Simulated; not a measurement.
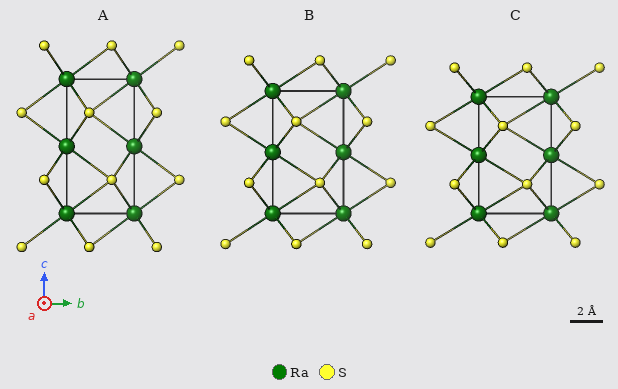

3 geometries from one relaxation of crystalline RaS (built on the NiAs type) (coarse preliminary run), in shuffled order. A ball-and-stick model of the cell of the calculation, seen along the a axis.

Theory: DFT PBE, scalar-relativistic, plane waves, PAW. Set-up: plane-wave cutoff 600 eV; k-point mesh 4 × 4 × 4; occupations gaussian; smearing width 0.05 eV; no spin polarisation; cell relaxed at fixed volume; force threshold 0.04 eV/Å; at most 40 steps.

Put them in the order of the run, from the start to the converged end.

Answer. C, B, A. They are steps 0, 1, 4, at +0.914 eV per cell of the calculation, +0.413 eV per cell of the calculation relative to the last. No atom moves by more than 0.005 Å relative to the cell. The drawn cell changes at constant volume: a = b 5.281 → 4.922 Å (−6.8 %), c 7.361 → 8.475 Å (+15.1 %). Near-neighbour distances that change, for instance: Ra–S 3.561 → 3.544 Å. Among the angles between lasting bonds that change: Ra–S–Ra 62.2° → 73.4°, Ra–S–Ra 95.7° → 87.9°, S–Ra–S 95.7° → 87.9°. The space group stays P6_3/mmc (No. 194). After 3 accepted moves (4 points after the start) the energy has fallen by 0.914 eV per cell of the calculation. All forces vanish by symmetry, so only the cell relaxes. Pressure: −4.45 GPa at the start and −4.67 GPa at the end. The SCF was repeated once at an unchanged geometry on a basis and grid sized afresh for the cell, which shifted the energy by 0.1 meV per cell of the calculation at most.

Cost: the PBE fixed-volume relaxation behind this (4 atoms in its input) took 24 s (wall time) on 2 threads of Arm Neoverse V1. The command was `dft run input.yaml --threads 2 --pin off --max-ram 3072MiB --backend cpu --events-out ev --progress --plain --runs-dir out`. The host was shared with other jobs. The program was a development build.
